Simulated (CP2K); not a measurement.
# GFN1-xTB run of Si2H6O (disilanol)

What is the vertical ionisation energy of Si2H6O (disilanol) at GFN1-xTB? 

The calculation is run with CP2K 2026.2.

6 further runs of the same task are left out: 1 that didn't finish, 5 set aside as unsound or not needed.

### Step 1. The structure to begin with

Si2H6O has 9 atoms, charge 0, and is taken as a singlet. SMILES: `O[SiH2][SiH3]`. The shape is that of a PBE0-D4/def2-TZVP optimisation. This is one conformer, not always the lowest.

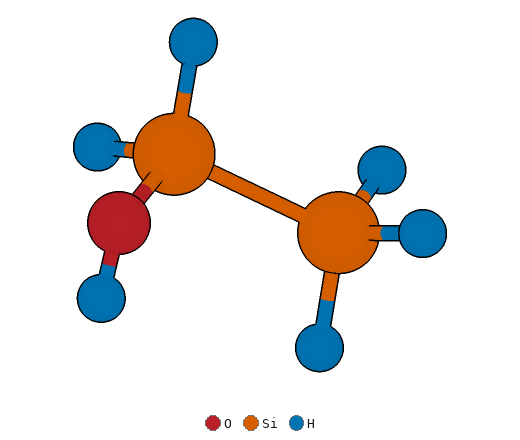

Viewed from a chosen angle; oxygen red, silicon orange, hydrogen blue.

### Step 2. A single-point energy at GFN1-xTB

molecule.xyz

```xyz
9

O     -1.609000     1.039900    -0.762000
Si     0.004800     0.933100    -0.415900
Si     0.544200    -1.038400     0.738600
H     -1.996600     0.341400    -1.290800
H      0.830600     0.994500    -1.657800
H      0.311400     2.125200     0.413000
H      2.012900    -1.104800     0.974500
H      0.146200    -2.228200    -0.066200
H     -0.156000    -1.109100     2.049500
```

qs.inp

```
&GLOBAL
 PROJECT qs
 RUN_TYPE ENERGY
 PRINT_LEVEL MEDIUM
&END

&FORCE_EVAL
 METHOD QUICKSTEP
 &DFT
  &QS
   METHOD XTB
   EPS_DEFAULT 1.0E-10
   &XTB
    GFN_TYPE 1
    CHECK_ATOMIC_CHARGES F
   &END
  &END
  ! isolated system
  &POISSON
   PERIODIC NONE
   POISSON_SOLVER ANALYTIC
  &END
  ! SCF settings
  &SCF
   SCF_GUESS ATOMIC
   EPS_SCF 1.0E-07
   MAX_SCF 50
   &OT
    MINIMIZER DIIS
    PRECONDITIONER FULL_SINGLE_INVERSE
   &END
   &OUTER_SCF
    EPS_SCF 1.0E-07
    MAX_SCF 10
   &END
  &END
  &PRINT
   &MOMENTS
    PERIODIC F
    REFERENCE COM
    MAX_MOMENT 1
   &END
   &MO_CUBES
    NLUMO 1
    NHOMO -1
    WRITE_CUBE F
   &END
   &HIRSHFELD OFF
   &END
  &END
 &END
 ! atoms, cell and kinds
 &SUBSYS
  &CELL
   ABC 12 12.4 11.7
   PERIODIC NONE
  &END
  &TOPOLOGY
   COORD_FILE_NAME molecule.xyz
   COORD_FILE_FORMAT XYZ
   &CENTER_COORDINATES
   &END
  &END
 &END
&END
```

Command:

```
$ OMP_NUM_THREADS=1 cp2k.psmp -i qs.inp -o qs.out
```

Standard output:

```text
CP2K| version string:                                       CP2K version 2026.2
[...]
 GLOBAL| Method name                                                        CP2K
[...]
 GLOBAL| Run type                                                         ENERGY
[...]
                             - Atoms:                                          9
[...]
                             - Spherical basis functions:                     34
[...]
 Number of electrons:                                                         20
[...]
     1 OT DIIS     0.80E-01    0.0     0.08804690       -11.6163821711 -1.16E+01
[...]
    15 OT DIIS     0.80E-01    0.0     0.00000006       -11.7097367809 -7.27E-13
  *** SCF run converged in    15 steps ***
[...]
 TB_DIPOLE| Moment [Debye]         -0.33417481      -0.74468081      -1.00032848
 TB_DIPOLE| Derivative [a.u.]       0.00000000       0.00000000       0.00000000
[...]
 ENERGY| Total FORCE_EVAL ( QS ) energy [hartree]            -11.709736780908237
[...]
```

It took 1.4 s on 1 thread of Intel Xeon at 2.70GHz, shared host; peak memory 0.2 GiB.

### Step 3. The doublet cation at the same level

molecule.xyz is that of step 2.

job.inp

```
&GLOBAL
    PROJECT job
    RUN_TYPE ENERGY
    PRINT_LEVEL MEDIUM
&END GLOBAL

&FORCE_EVAL
    METHOD Quickstep
    &DFT
        CHARGE 1
        MULTIPLICITY 2
        LSD T
        &QS
            METHOD XTB
            EPS_DEFAULT 1.0E-10
            &XTB
                GFN_TYPE 1
                CHECK_ATOMIC_CHARGES F
            &END XTB
        &END QS
        &POISSON
            PERIODIC NONE
            POISSON_SOLVER ANALYTIC
        &END POISSON
        # SCF settings
        &SCF
            SCF_GUESS ATOMIC
            EPS_SCF 1.0E-07
            MAX_SCF 50
            &OT
                MINIMIZER DIIS
                PRECONDITIONER FULL_SINGLE_INVERSE
            &END OT
            &OUTER_SCF
                EPS_SCF 1.0E-07
                MAX_SCF 10
            &END OUTER_SCF
        &END SCF
        &PRINT
            &MOMENTS
                PERIODIC F
                REFERENCE COM
                MAX_MOMENT 1
            &END MOMENTS
            &MO_CUBES
                NLUMO 1
                NHOMO -1
                WRITE_CUBE F
            &END MO_CUBES
            &HIRSHFELD OFF
            &END HIRSHFELD
        &END PRINT
    &END DFT
    &SUBSYS
        # vacuum box
        &CELL
            ABC 12 12.4 11.7
            PERIODIC NONE
        &END CELL
        &TOPOLOGY
            COORD_FILE_NAME molecule.xyz
            COORD_FILE_FORMAT XYZ
            &CENTER_COORDINATES
            &END CENTER_COORDINATES
        &END TOPOLOGY
    &END SUBSYS
&END FORCE_EVAL
```

Command:

```
$ OMP_NUM_THREADS=1 cp2k.psmp -i job.inp > job.out 2>&1
```

Standard output:

```text
CP2K| version string:                                       CP2K version 2026.2
[...]
 GLOBAL| Method name                                                        CP2K
[...]
 GLOBAL| Run type                                                         ENERGY
[...]
                             - Atoms:                                          9
[...]
                             - Spherical basis functions:                     34
[...]
 Number of electrons:                                                         10
[...]
     1 OT DIIS     0.80E-01    0.0     0.06669497       -11.0520770967 -1.11E+01
[...]
    20 OT DIIS     0.80E-01    0.0     0.00000009       -11.2113109533 -4.37E-12
  *** SCF run converged in    20 steps ***
[...]
 TB_DIPOLE| Moment [Debye]          1.43795642      -1.74871400      -0.22395917
 TB_DIPOLE| Derivative [a.u.]       0.00000000       0.00000000       0.00000000
[...]
 ENERGY| Total FORCE_EVAL ( QS ) energy [hartree]            -11.211310953310468
[...]
```

Run time: 1.6 s. Hardware: 1 thread of Intel Xeon at 2.70GHz, shared host; peak memory 0.2 GiB.

### Step 4. Outcome

Level: GFN1-xTB.

| quantity | value |
| --- | --- |
| singlet Si2H6O: total energy | -11.70974 Eh |
| singlet Si2H6O: dipole moment (from atomic charges alone) | 1.29 D |
| singlet Si2H6O: HOMO energy | -11.08 eV |
| singlet Si2H6O: dispersion energy | -6.67 kJ/mol |
| doublet cation: total energy | -11.21131 Eh |
| doublet cation: HOMO energy (highest over α and β) | -16.09 eV |
| doublet cation: dispersion energy | -6.67 kJ/mol |
| vertical ionisation energy (to the doublet cation) | 13.563 eV |

The vertical ionisation energy comes to 13.56 eV (1309 kJ/mol). xTB total energies overstate such differences by several eV unless an empirical shift is taken off; none is applied here. The dipole (singlet Si2H6O) comes from point charges on the atoms alone, without atomic dipoles, so it is partial.
